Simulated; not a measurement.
# How the atoms sit in Tl₂S

Tl₂S (space group Pmmn, No. 59), with a = 3.873 Å, b = 6.933 Å and c = 6.315 Å. This is the relaxed structure, by LDA.

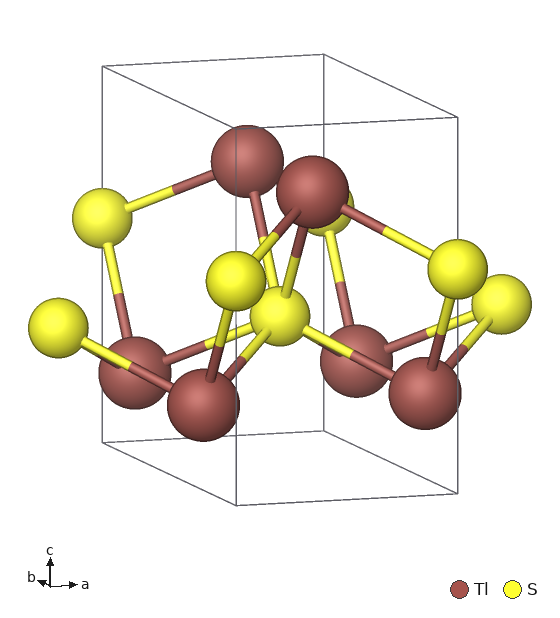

The frame is the conventional cell. Atoms beyond the cell are drawn where they complete the neighbours of those inside.

Around each Tl lie three S, 2.86–2.89 Å away. Each S is bound to six Tl. The bonds drawn link the atoms into layers; none run from one layer to the next.

The conventional cell holds 2 formula units in 169.5 Å³, which makes a density of 8.63 g/cm³. The structure was constructed for the calculation and doesn't come from an experiment.

The run (cell relaxation, LDA, Tl2S, 6 atoms, k-mesh 6×6×6, cutoff 420 eV) took 6.2 min on 4 threads of AMD EPYC 7R43 (Zen 3), shared host.
